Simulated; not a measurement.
# Tl6Ir: one candidate of a structure search, part 2 of 3

Aim: relax a trial structure of Tl6Ir and see where it ends.

DFT PBE, scalar-relativistic, plane waves, PAW.

## 3. A loose first relaxation

input.yaml: that of step 2 with these lines changed.

```diff
@@ -26 +26,6 @@
   eigenvalues: true
+relax:
+  adjacent_minimum: "off"
+  f_tol: 0.04
+  max_steps: 70
+  cell: { stress_tol: 0.4 }
```

Command:

```
dft run input.yaml --threads 1 --pin off --max-ram 2560MiB --backend cpu --events-out ev --progress --plain --runs-dir out
```

The log of the run:

```text
Warning: RAYON_NUM_THREADS=1 ignored (pool sized by the plan → 1); use --threads N
Engine: dft, x86_64-unknown-linux-gnu
[... 4 set-up lines as earlier in the session ...]
  parameter kappa = 0.804
  parameter beta = 0.06672455060314922
  exchange = pbe_x(kappa = kappa, mu = beta*pi^2/3)
  correlation = pbe_c(beta = beta)
Crystal: 7 atoms, lattice volume = 240.134 Å³
Basis set: ecut = 420 eV, 4645 PW (Γ), exchange–correlation on 96×96×96 points (8 copies of the dense FFT grid, shifted against one another)
Bands: 57, of which v1, the nominal top of the filled ones, is band 48 counted from 1 (47 counted from 0)
[... 2 set-up lines as earlier in the session ...]
k-points: 8 of 64
Non-local potential: Tl, projectors of the file, l = 0: 2, l = 1: 2, l = 2: 2, l = 3: 1
Non-local potential: Ir, projectors of the file, l = 0: 3, l = 1: 2, l = 2: 2, l = 3: 1
PAW form: soft (Blöchl's): semilocal exchange-correlation on the pseudo side does not see the compensation charge
PAW one-centre angular grid: Tl, 590 points (default); XC on 64 Gauss nodes
PAW one-centre angular grid: Ir, 590 points (default); XC on 64 Gauss nodes
Initial density: superposition of atomic densities (neutral atoms: chi_scale 0, normalization atom), corrected by the library's trained network
Initial wavefunctions: pseudopotential atomic-orbital guess
Functional: x = pbe(κ = 0.804, μ = 0.2195149727645171), c = pbe(β = 0.06672455060314922)
SCF iter   1: F=—  HF=-80593.781643 eV  |F-HF|=—  |Δ(HF+E_count)|=         —  Δρ=5.31e-3  dr2=1.66e-1  ethr=1.77e-3  ⟨swp⟩=6.9  Hψ=1888  notcnv=0
preconditioner: auto → LDOS  [metal: Δε(μ)=0.098 eV  Ē_g=11.748 eV  σ=0.100 eV  W_gap=0.47  n_scr=58 (ndim 8)  ℏωp=22.4 eV  f_vac=0.113  D(μ)=8.37/eV (n_scr^D=58)  β→1.0]
SCF iter   2: F=—  HF=-80593.765901 eV  |F-HF|=—  |Δ(HF+E_count)|=   1.57e-2  Δρ=3.46e-3  dr2=3.79e-2  ethr=1.75e-4  ⟨swp⟩=2.0  Hψ=926  notcnv=0  defer=9
SCF iter   3: F=—  HF=-80593.760067 eV  |F-HF|=—  |Δ(HF+E_count)|=   5.83e-3  Δρ=1.46e-3  dr2=1.79e-2  ethr=3.99e-5  ⟨swp⟩=2.0  Hψ=795  notcnv=0  defer=9
SCF iter   4: F=—  HF=-80593.758298 eV  |F-HF|=—  |Δ(HF+E_count)|=   1.77e-3  Δρ=9.82e-4  dr2=5.47e-3  ethr=1.89e-5  ⟨swp⟩=2.0  Hψ=795  notcnv=0  defer=9
SCF iter   5: F=—  HF=-80593.757762 eV  |F-HF|=—  |Δ(HF+E_count)|=   5.36e-4  Δρ=1.75e-4  dr2=2.04e-4  ethr=5.76e-6  ⟨swp⟩=2.0  Hψ=496  notcnv=0  defer=9
SCF iter   6: F=—  HF=-80593.757772 eV  |F-HF|=—  |Δ(HF+E_count)|=   1.01e-5  Δρ=4.08e-5  dr2=7.69e-6  ethr=2.14e-7  ⟨swp⟩=2.1  Hψ=569  notcnv=0  defer=9
SCF iter   7: F=—  HF=-80593.757616 eV  |F-HF|=—  |Δ(HF+E_count)|=   1.56e-4  Δρ=2.01e-5  dr2=1.58e-6  ethr=8.09e-9  ⟨swp⟩=2.0  Hψ=799  notcnv=0  defer=9
SCF iter   8: F=—  HF=-80593.757616 eV  |F-HF|=—  |Δ(HF+E_count)|=   1.14e-7  Δρ=5.63e-6  dr2=1.01e-7  ethr=1.67e-9  ⟨swp⟩=2.0  Hψ=794  notcnv=0  defer=9
SCF iter   9: F=-80593.757616 eV  HF=-80593.757616 eV  |F-HF|=3.55e-9  |Δ(HF+E_count)|=   1.96e-7  Δρ=1.63e-6  dr2=1.81e-8  ethr=1.05e-10  ⟨swp⟩=9.8  Hψ=1875  notcnv=0
SCF 1 converged in 9 iterations: F = -80593.757616 eV  dr2 = 1.81e-8
relax step   1: F+E_penalty+E_count = -80593.75761631 eV  Δ(F+E_penalty+E_count) = +0.000e0 eV  max|allowed force component| = 5.841e0 eV/Å  Δτ_max = 0.0000 Å  P = +15.097 GPa  Ω = 240.134 Å³  (9 SCF iters, dr2 threshold 1.00e-7 eV, accepted)
Crystal: 7 atoms, lattice volume = 251.853 Å³
Basis set: ecut = 420 eV, 4957 PW (Γ), exchange–correlation on 96×96×96 points (8 copies of the dense FFT grid, shifted against one another)
Initial density: handed on by an earlier stage of this run
Initial wavefunctions: those handed on with the density
iter 1 solved again at ethr=1.73e-3 eV; its pass at ethr=3.10e-3 eV (dr2=1.65e0 eV) is discarded
SCF iter   1: F=—  HF=-80598.081072 eV  |F-HF|=—  |Δ(HF+E_count)|=         —  Δρ=1.82e-2  dr2=1.67e0  ethr=1.73e-3  ⟨swp⟩=1.0  Hψ=2149  notcnv=0
preconditioner: auto → LDOS  [metal: Δε(μ)=0.040 eV  Ē_g=11.431 eV  σ=0.100 eV  W_gap=0.22  n_scr=58 (ndim 8)  ℏωp=21.8 eV  f_vac=0.136  D(μ)=10.39/eV (n_scr^D=88)  β→1.0]
SCF iter   2: F=—  HF=-80597.936228 eV  |F-HF|=—  |Δ(HF+E_count)|=   1.45e-1  Δρ=6.79e-3  dr2=3.70e-1  ethr=1.73e-3  ⟨swp⟩=2.0  Hψ=549  notcnv=0
SCF iter   3: F=—  HF=-80597.927874 eV  |F-HF|=—  |Δ(HF+E_count)|=   8.35e-3  Δρ=5.84e-3  dr2=1.55e-1  ethr=3.90e-4  ⟨swp⟩=3.0  Hψ=907  notcnv=0  defer=1
SCF iter   4: F=—  HF=-80597.907948 eV  |F-HF|=—  |Δ(HF+E_count)|=   1.99e-2  Δρ=1.47e-3  dr2=1.84e-2  ethr=1.63e-4  ⟨swp⟩=3.0  Hψ=931  notcnv=0  defer=1
SCF iter   5: F=—  HF=-80597.905102 eV  |F-HF|=—  |Δ(HF+E_count)|=   2.85e-3  Δρ=5.11e-4  dr2=1.01e-3  ethr=1.94e-5  ⟨swp⟩=2.9  Hψ=835  notcnv=0  defer=1
SCF iter   6: F=—  HF=-80597.905425 eV  |F-HF|=—  |Δ(HF+E_count)|=   3.23e-4  Δρ=2.08e-4  dr2=2.30e-4  ethr=1.07e-6  ⟨swp⟩=2.0  Hψ=789  notcnv=0  defer=1
SCF iter   7: F=—  HF=-80597.905364 eV  |F-HF|=—  |Δ(HF+E_count)|=   6.06e-5  Δρ=7.65e-5  dr2=1.70e-5  ethr=2.42e-7  ⟨swp⟩=2.0  Hψ=794  notcnv=0  defer=1
SCF iter   8: F=—  HF=-80597.905372 eV  |F-HF|=—  |Δ(HF+E_count)|=   7.93e-6  Δρ=2.08e-5  dr2=1.59e-6  ethr=1.79e-8  ⟨swp⟩=2.0  Hψ=794  notcnv=0  defer=1
SCF iter   9: F=-80597.905377 eV  HF=-80597.905376 eV  |F-HF|=2.97e-7  |Δ(HF+E_count)|=   4.02e-6  Δρ=6.72e-6  dr2=2.65e-7  ethr=7.37e-10  ⟨swp⟩=8.9  Hψ=1844  notcnv=0
SCF 2 converged in 9 iterations: F = -80597.905377 eV  dr2 = 2.65e-7
relax step   2: F+E_penalty+E_count = -80597.90537662 eV  Δ(F+E_penalty+E_count) = -4.148e0 eV  max|allowed force component| = 8.890e-1 eV/Å  Δτ_max = 0.1950 Å  P = +2.411 GPa  Ω = 251.853 Å³  energy of the carried Pulay correction = -3.430e-3 eV  (9 SCF iters, dr2 threshold 7.00e-7 eV, accepted)
Crystal: 7 atoms, lattice volume = 255.516 Å³
Basis set: ecut = 420 eV, 5029 PW (Γ), exchange–correlation on 96×96×96 points (8 copies of the dense FFT grid, shifted against one another)
iter 1 solved again at ethr=2.71e-5 eV; its pass at ethr=3.10e-3 eV (dr2=2.58e-2 eV) is discarded
SCF iter   1: F=—  HF=-80598.066211 eV  |F-HF|=—  |Δ(HF+E_count)|=         —  Δρ=2.25e-3  dr2=2.52e-2  ethr=2.71e-5  ⟨swp⟩=1.1  Hψ=2025  notcnv=0
preconditioner: auto → LDOS  [metal: Δε(μ)=0.019 eV  Ē_g=11.324 eV  σ=0.100 eV  W_gap=0.11  n_scr=58 (ndim 8)  ℏωp=21.7 eV  f_vac=0.141  D(μ)=11.16/eV (n_scr^D=112)  β→1.0]
SCF iter   2: F=—  HF=-80598.063854 eV  |F-HF|=—  |Δ(HF+E_count)|=   2.36e-3  Δρ=9.73e-4  dr2=7.45e-3  ethr=2.66e-5  ⟨swp⟩=1.1  Hψ=458  notcnv=0
SCF iter   3: F=—  HF=-80598.063414 eV  |F-HF|=—  |Δ(HF+E_count)|=   4.40e-4  Δρ=5.18e-4  dr2=1.73e-3  ethr=7.85e-6  ⟨swp⟩=1.0  Hψ=456  notcnv=0
SCF iter   4: F=—  HF=-80598.063284 eV  |F-HF|=—  |Δ(HF+E_count)|=   1.30e-4  Δρ=1.98e-4  dr2=1.23e-4  ethr=1.82e-6  ⟨swp⟩=3.0  Hψ=812  notcnv=0
SCF iter   5: F=—  HF=-80598.063086 eV  |F-HF|=—  |Δ(HF+E_count)|=   1.98e-4  Δρ=5.06e-5  dr2=1.24e-5  ethr=1.29e-7  ⟨swp⟩=2.0  Hψ=797  notcnv=0
SCF iter   6: F=—  HF=-80598.063093 eV  |F-HF|=—  |Δ(HF+E_count)|=   6.77e-6  Δρ=2.01e-5  dr2=1.56e-6  ethr=1.31e-8  ⟨swp⟩=3.0  Hψ=828  notcnv=0
SCF iter   7: F=-80598.063094 eV  HF=-80598.063094 eV  |F-HF|=3.50e-8  |Δ(HF+E_count)|=   5.73e-7  Δρ=4.57e-6  dr2=9.53e-8  ethr=7.37e-10  ⟨swp⟩=5.2  Hψ=1885  notcnv=0
SCF 3 converged in 7 iterations: F = -80598.063094 eV  dr2 = 9.53e-8
relax step   3: F+E_penalty+E_count = -80598.06309358 eV  Δ(F+E_penalty+E_count) = -1.577e-1 eV  max|allowed force component| = 3.255e-1 eV/Å  Δτ_max = 0.0323 Å  P = +1.151 GPa  Ω = 255.516 Å³  energy of the carried Pulay correction = -4.468e-3 eV  (7 SCF iters, dr2 threshold 7.00e-7 eV, accepted)
Crystal: 7 atoms, lattice volume = 263.088 Å³
Basis set: ecut = 420 eV, 5065 PW (Γ), exchange–correlation on 96×96×96 points (8 copies of the dense FFT grid, shifted against one another)
iter 1 solved again at ethr=9.01e-6 eV; its pass at ethr=3.10e-3 eV (dr2=8.56e-3 eV) is discarded
SCF iter   1: F=—  HF=-80598.101999 eV  |F-HF|=—  |Δ(HF+E_count)|=         —  Δρ=1.24e-3  dr2=7.41e-3  ethr=9.01e-6  ⟨swp⟩=1.2  Hψ=1994  notcnv=0
preconditioner: auto → LDOS  [metal: Δε(μ)=0.021 eV  Ē_g=11.239 eV  σ=0.100 eV  W_gap=0.11  n_scr=58 (ndim 8)  ℏωp=21.4 eV  f_vac=0.149  D(μ)=10.61/eV (n_scr^D=88)  β→1.0]
SCF iter   2: F=—  HF=-80598.100986 eV  |F-HF|=—  |Δ(HF+E_count)|=   1.01e-3  Δρ=5.69e-4  dr2=2.15e-3  ethr=7.80e-6  ⟨swp⟩=2.5  Hψ=824  notcnv=0
SCF iter   3: F=—  HF=-80598.100997 eV  |F-HF|=—  |Δ(HF+E_count)|=   1.06e-5  Δρ=3.91e-4  dr2=7.31e-4  ethr=2.26e-6  ⟨swp⟩=2.1  Hψ=768  notcnv=0
SCF iter   4: F=—  HF=-80598.100891 eV  |F-HF|=—  |Δ(HF+E_count)|=   1.06e-4  Δρ=1.38e-4  dr2=1.34e-4  ethr=7.70e-7  ⟨swp⟩=2.0  Hψ=762  notcnv=0
SCF iter   5: F=—  HF=-80598.100734 eV  |F-HF|=—  |Δ(HF+E_count)|=   1.57e-4  Δρ=4.02e-5  dr2=7.07e-6  ethr=1.42e-7  ⟨swp⟩=3.0  Hψ=816  notcnv=0
SCF iter   6: F=—  HF=-80598.100737 eV  |F-HF|=—  |Δ(HF+E_count)|=   3.27e-6  Δρ=1.62e-5  dr2=1.79e-6  ethr=7.44e-9  ⟨swp⟩=3.0  Hψ=877  notcnv=0
SCF iter   7: F=-80598.100737 eV  HF=-80598.100737 eV  |F-HF|=7.30e-8  |Δ(HF+E_count)|=   1.52e-7  Δρ=5.00e-6  dr2=5.87e-8  ethr=7.37e-10  ⟨swp⟩=5.8  Hψ=1898  notcnv=0
SCF 4 converged in 7 iterations: F = -80598.100737 eV  dr2 = 5.87e-8
relax step   4: F+E_penalty+E_count = -80598.10073740 eV  Δ(F+E_penalty+E_count) = -3.764e-2 eV  max|allowed force component| = 4.405e-2 eV/Å  Δτ_max = 0.0180 Å  P = -0.057 GPa  Ω = 263.088 Å³  energy of the carried Pulay correction = -6.568e-3 eV  (7 SCF iters, dr2 threshold 7.00e-7 eV, accepted)
Crystal: 7 atoms, lattice volume = 263.200 Å³
iter 1 solved again at ethr=3.49e-7 eV; its pass at ethr=3.10e-3 eV (dr2=3.32e-4 eV) is discarded
SCF iter   1: F=—  HF=-80598.101365 eV  |F-HF|=—  |Δ(HF+E_count)|=         —  Δρ=2.60e-4  dr2=3.33e-4  ethr=3.49e-7  ⟨swp⟩=2.1  Hψ=1650  notcnv=0
preconditioner: auto → LDOS  [metal: Δε(μ)=0.024 eV  Ē_g=11.233 eV  σ=0.100 eV  W_gap=0.13  n_scr=58 (ndim 8)  ℏωp=21.3 eV  f_vac=0.149  D(μ)=10.70/eV (n_scr^D=88)  β→1.0]
SCF iter   2: F=—  HF=-80598.101331 eV  |F-HF|=—  |Δ(HF+E_count)|=   3.43e-5  Δρ=1.08e-4  dr2=8.90e-5  ethr=3.49e-7  ⟨swp⟩=1.1  Hψ=458  notcnv=0
SCF iter   3: F=—  HF=-80598.101189 eV  |F-HF|=—  |Δ(HF+E_count)|=   1.42e-4  Δρ=5.65e-5  dr2=1.98e-5  ethr=9.37e-8  ⟨swp⟩=1.1  Hψ=458  notcnv=0
SCF iter   4: F=—  HF=-80598.101187 eV  |F-HF|=—  |Δ(HF+E_count)|=   1.92e-6  Δρ=2.73e-5  dr2=2.67e-6  ethr=2.08e-8  ⟨swp⟩=2.0  Hψ=807  notcnv=0
SCF iter   5: F=—  HF=-80598.101186 eV  |F-HF|=—  |Δ(HF+E_count)|=   6.19e-7  Δρ=4.75e-6  dr2=1.27e-7  ethr=2.81e-9  ⟨swp⟩=2.0  Hψ=780  notcnv=0
SCF iter   6: F=-80598.101187 eV  HF=-80598.101187 eV  |F-HF|=6.64e-9  |Δ(HF+E_count)|=   6.04e-8  Δρ=2.73e-6  dr2=2.67e-8  ethr=1.28e-10  ⟨swp⟩=4.1  Hψ=1598  notcnv=0
SCF 5 converged in 6 iterations: F = -80598.101187 eV  dr2 = 2.67e-8
relax step   5: F+E_penalty+E_count = -80598.10118654 eV  Δ(F+E_penalty+E_count) = -4.491e-4 eV  max|allowed force component| = 4.019e-3 eV/Å  Δτ_max = 0.0041 Å  P = -0.007 GPa  Ω = 263.200 Å³  energy of the carried Pulay correction = -6.598e-3 eV  (6 SCF iters, dr2 threshold 1.21e-7 eV, accepted)
Basis set: ecut = 420 eV, 5065 PW (Γ), exchange–correlation on 100×100×100 points (8 copies of the dense FFT grid, shifted against one another)
Initial wavefunctions: pseudopotential atomic-orbital guess (no wavefunctions were taken with the density)
iter 1 solved again at ethr=1.27e-7 eV; its pass at ethr=3.10e-3 eV (dr2=1.21e-4 eV) is discarded
SCF iter   1: F=—  HF=-80598.103830 eV  |F-HF|=—  |Δ(HF+E_count)|=         —  Δρ=2.04e-4  dr2=1.23e-5  ethr=1.27e-7  ⟨swp⟩=3.1  Hψ=2825  notcnv=0
SCF iter   2: F=—  HF=-80598.106297 eV  |F-HF|=—  |Δ(HF+E_count)|=   2.47e-3  Δρ=4.58e-5  dr2=4.25e-6  ethr=1.30e-8  ⟨swp⟩=2.4  Hψ=849  notcnv=0
SCF iter   3: F=—  HF=-80598.106131 eV  |F-HF|=—  |Δ(HF+E_count)|=   1.67e-4  Δρ=1.11e-5  dr2=2.76e-7  ethr=4.47e-9  ⟨swp⟩=2.0  Hψ=805  notcnv=0
SCF iter   4: F=—  HF=-80598.106135 eV  |F-HF|=—  |Δ(HF+E_count)|=   3.84e-6  Δρ=2.78e-6  dr2=3.67e-8  ethr=2.91e-10  ⟨swp⟩=2.0  Hψ=807  notcnv=0
SCF iter   5: F=—  HF=-80598.106135 eV  |F-HF|=—  |Δ(HF+E_count)|=   2.05e-7  Δρ=1.15e-6  dr2=1.18e-8  ethr=3.86e-11  ⟨swp⟩=2.0  Hψ=568  notcnv=0
SCF iter   6: F=-80598.106135 eV  HF=-80598.106135 eV  |F-HF|=1.60e-9  |Δ(HF+E_count)|=   1.52e-8  Δρ=9.09e-7  dr2=4.34e-9  ethr=4.72e-12  ⟨swp⟩=4.6  Hψ=1672  notcnv=0
SCF 6 converged in 6 iterations: F = -80598.106135 eV  dr2 = 4.34e-9
relax step   6: F+E_penalty+E_count = -80598.10613482 eV  Δ(F+E_penalty+E_count) = -4.948e-3 eV  max|allowed force component| = 3.685e-3 eV/Å  Δτ_max = 0.0000 Å  P = -0.027 GPa  Ω = 263.200 Å³  stress off target by 2.69e-2 GPa  SCF on the basis re-selected at this cell (its energy is not comparable with the rows above)  (6 SCF iters)
basis re-selected at this cell: Δ(F+E_penalty+E_count) = -4.948e-3 eV, ΔP = -0.020 GPa vs the last step (what re-selecting the basis moved, of the pressure what is left beyond the Pulay correction that the steps carried, after the strain that the cell walked since its last selection, with what the two solves' SCF thresholds leave and, on support functions, any second-order correction that the steps lacked; it is no measure of the basis error at this ecutwfc). The dense FFT grid was sized anew with the basis: this SCF ran on 50×50×50 points, the steps before it on 48×48×48, so part of this shift can come from that change (see relax.cell in the input reference). This SCF's stress stands 2.69e-2 GPa from its target on what of the cell is left free (relax.cell.stress_tol is 4.00e-1 GPa) and its largest allowed force component is 3.68e-3 eV/Å (relax.f_tol is 4.00e-2 eV/Å): within both
SCF converged after 6 iterations
Free energy (F): -80598.106135 eV
Harris-Foulkes:  -80598.106135 eV  (|F-HF|=1.60e-9)
Internal energy: -80598.052682 eV  (E = F + TS)
E sigma→0 (E₀):  -80598.079409 eV
Entropy (-TS):   -0.053452 eV (-7.636 meV/atom)
Fermi energy:    7.196555 eV
--- Per-component energies (eV) ---
  E_band       = -584.347223
  E_kinetic    = 2626.023128
  E_local      = -10238.495276  (includes V_loc(G=0)·N_el)
  E_nonlocal   = 1977.755066
  E_hartree    = 4036.149698
  E_xc         = -1646.644203
  E_vxc        = -1145.433460  (∫ρ·V_xc dr)
  E_paw        = -70213.663606  (= ΣΔE_a)
  E_vpaw       = -1876.501144  (= ΣTr[D̂ρ^β])
  E_aug_tail   = 0.000262  (compensation charges beyond the density's cutoff)
  E_ewald      = -7139.177751
  E_smearing   = -0.053452  (= −TS)
  E_closure    = 0.000000  (closes the sum)
  Σ components = -80598.106135   (vs F -80598.106135, Δ=0.00e0)
--- Forces (eV/Å), atoms counted from 1 ---
  atom   1  Tl    -0.00368468    -0.00000000     0.00000000
  atom   2  Tl     0.00368468     0.00000000    -0.00000000
  atom   3  Tl     0.00000000    -0.00368468    -0.00000000
  atom   4  Tl    -0.00000000     0.00368468     0.00000000
  atom   5  Tl     0.00000000     0.00000000    -0.00368468
  atom   6  Tl    -0.00000000    -0.00000000     0.00368468
  atom   7  Ir     0.00000000    -0.00000000    -0.00000000
  max |Σ_I F_I| component: 6.07e-18 eV/Å
--- Stress (GPa, compression-positive) ---
       -0.026932      -0.000000      -0.000000
       -0.000000      -0.026932      -0.000000
       -0.000000      -0.000000      -0.026932
  P = ⅓ Tr σ = -0.0269 GPa (-0.269 kbar)
--- Band table (eV; the first three rows and the last of 8) ---
  k-point 0: bands = ["-84.1677", "-41.1151", "-41.1151", "-41.1151", "-4.7974", "-4.6945", "-4.6945", "-4.6945", "-4.5698", "-4.5698", "-4.5698", "-4.5473", "-4.5393", "-4.5393", "-4.5143", "-4.5143", "-4.5143", "-4.3303", "-4.3303", "-4.3303", "-4.3281", "-4.3281", "-4.2797", "-4.2797", "-4.2707", "-4.2707", "-4.2707", "-4.1424", "-4.0906", "-4.0906", "-4.0906", "-4.0096", "-4.0096", "-4.0096", "-1.6816", "1.5159", "1.5159", "1.5159", "2.1483", "2.1483", "3.2338", "4.6569", "4.6569", "4.6569", "6.2565", "6.2565", "6.2565", "6.6140", "6.6140", "7.1897", "7.1897", "7.1897", "10.2845", "10.4949", "11.1524", "11.1524", "11.1524"]
  k-point 1: bands = ["-84.1677", "-41.1151", "-41.1151", "-41.1151", "-4.7392", "-4.6612", "-4.6518", "-4.6518", "-4.5909", "-4.5514", "-4.5514", "-4.5267", "-4.5176", "-4.5176", "-4.5065", "-4.5065", "-4.4732", "-4.3521", "-4.3437", "-4.3437", "-4.3352", "-4.3259", "-4.3259", "-4.2879", "-4.2879", "-4.2496", "-4.2496", "-4.1695", "-4.1426", "-4.1426", "-4.0862", "-4.0558", "-4.0558", "-4.0335", "-1.4416", "0.5116", "1.3866", "1.3866", "2.1669", "2.1669", "4.0841", "4.8516", "4.8516", "5.0160", "5.5964", "5.5964", "5.8732", "7.2539", "7.2539", "7.4312", "8.0389", "8.0389", "10.2684", "10.2684", "10.8748", "11.1322", "11.2915"]
  k-point 2: bands = ["-84.1677", "-41.1151", "-41.1151", "-41.1151", "-4.6517", "-4.6483", "-4.5942", "-4.5942", "-4.5722", "-4.5656", "-4.5656", "-4.5045", "-4.4783", "-4.4783", "-4.4776", "-4.4776", "-4.4452", "-4.4161", "-4.3786", "-4.3470", "-4.3470", "-4.3197", "-4.3197", "-4.2951", "-4.2951", "-4.2492", "-4.2492", "-4.2166", "-4.1971", "-4.1971", "-4.1148", "-4.1148", "-4.0786", "-4.0566", "-0.8513", "-0.5245", "1.2809", "1.2809", "2.1628", "2.1628", "4.4507", "4.9541", "4.9541", "5.3830", "5.5043", "5.5043", "5.7595", "7.4559", "7.4559", "8.1830", "9.0879", "9.0879", "9.1521", "10.1837", "10.1837", "10.8226", "10.8226"]
  k-point 7: bands = ["-84.1677", "-41.1151", "-41.1151", "-41.1151", "-4.6561", "-4.6057", "-4.6057", "-4.5639", "-4.5232", "-4.5144", "-4.5144", "-4.5124", "-4.4923", "-4.4874", "-4.4406", "-4.4406", "-4.4359", "-4.4114", "-4.3559", "-4.3559", "-4.3459", "-4.3279", "-4.3068", "-4.3068", "-4.2988", "-4.2945", "-4.2730", "-4.2244", "-4.2068", "-4.2050", "-4.2050", "-4.1788", "-4.0837", "-4.0837", "-0.6946", "-0.1988", "0.8456", "0.8456", "1.6334", "2.1961", "4.7225", "4.9818", "4.9818", "5.2076", "5.2967", "7.1622", "7.1622", "7.3959", "7.9961", "7.9961", "8.3448", "8.8088", "9.3477", "9.3477", "10.3435", "10.8163", "11.0714"]
--- Relaxed structure (5 steps of the walk, 5 accepted, 1 SCFs on fresh bases) ---
  F+E_penalty+E_count = -80598.10613482 eV   max|allowed force component| = 3.685e-3 eV/Å   (the final SCF, on the basis selected at the relaxed cell)
  cell:  # Å, volume = 263.2000 Å³
    - [-1.6130036949155072e-33, 5.086495030761305, 5.086495030761305]
    - [5.086495030761305, 5.0476027776071615e-34, 5.086495030761305]
    - [5.086495030761305, 5.086495030761305, -4.044451551110874e-34]
  atoms:
    - { symbol: Tl, position: [0.26697324798855593, 0.733026752011444, 0.733026752011444] }
    - { symbol: Tl, position: [0.7330267520114438, 0.26697324798855604, 0.2669732479885561] }
    - { symbol: Tl, position: [0.733026752011444, 0.26697324798855593, 0.733026752011444] }
    - { symbol: Tl, position: [0.26697324798855604, 0.7330267520114438, 0.2669732479885561] }
    - { symbol: Tl, position: [0.733026752011444, 0.733026752011444, 0.26697324798855593] }
    - { symbol: Tl, position: [0.26697324798855604, 0.26697324798855604, 0.7330267520114438] }
    - { symbol: Ir, position: [2.0093279240848027e-19, 3.2500067811534605e-34, 2.046300565911438e-34] }
```

Run time: 20 s. Hardware: 1 thread of Intel Xeon 6975P-C (Granite Rapids), shared host; peak memory 0.56 GiB.

Step by step:

| step | energy from step 1 (eV/cell) | largest force component (eV/Å) | pressure (GPa) | volume (Å³) |
| --- | --- | --- | --- | --- |
| 1 | 0.0000 | 5.8414 | 15.10 | 240.13 |
| 2 | -4.1478 | 0.8890 | 2.41 | 251.85 |
| 3 | -4.3055 | 0.3255 | 1.15 | 255.52 |
| 4 | -4.3431 | 0.0440 | -0.06 | 263.09 |
| 5 | -4.3436 | 0.0040 | -0.01 | 263.20 |
| 6 | -4.3485 | 0.0037 | -0.03 | 263.20 |

Step 1 is the start. Step 6 repeats the geometry before it on a plane-wave basis chosen anew for that cell, so its energy need not be comparable with the rows above.

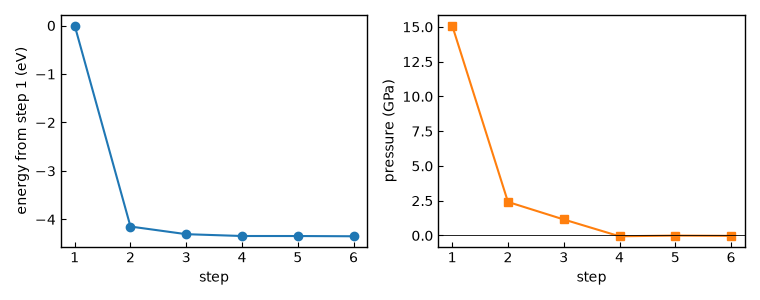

Energy and pressure along the relaxation.

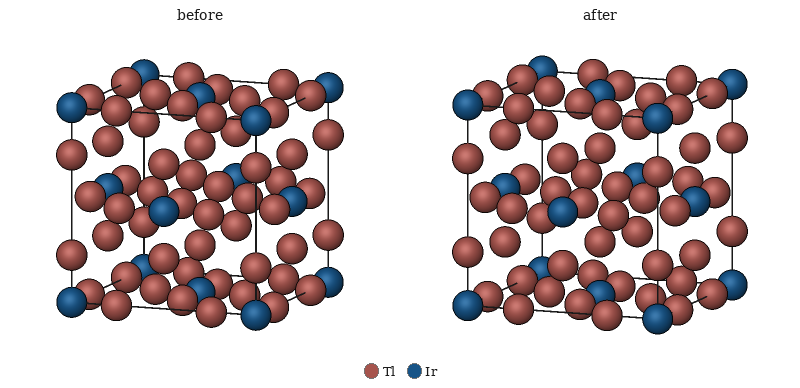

Before and after, at one scale.

Lengths and angles in the start's conventional setting:

|  | before | after | change |
| --- | --- | --- | --- |
| a (Å) | 9.867 | 10.173 | +3.1 % |
| b (Å) | 9.867 | 10.173 | +3.1 % |
| c (Å) | 9.867 | 10.173 | +3.1 % |
| volume (Å³/atom) | 34.30 | 37.60 | +9.6 % |
| shortest distance (Å) | 2.393 | 2.716 | +13.5 % |
| space group (0.01 Å) | Fm-3m | Fm-3m | same |

Forces and stress were held to the start's 48 operations: a distortion of lower symmetry was not tested.

(Continued in part 3 of 3.)
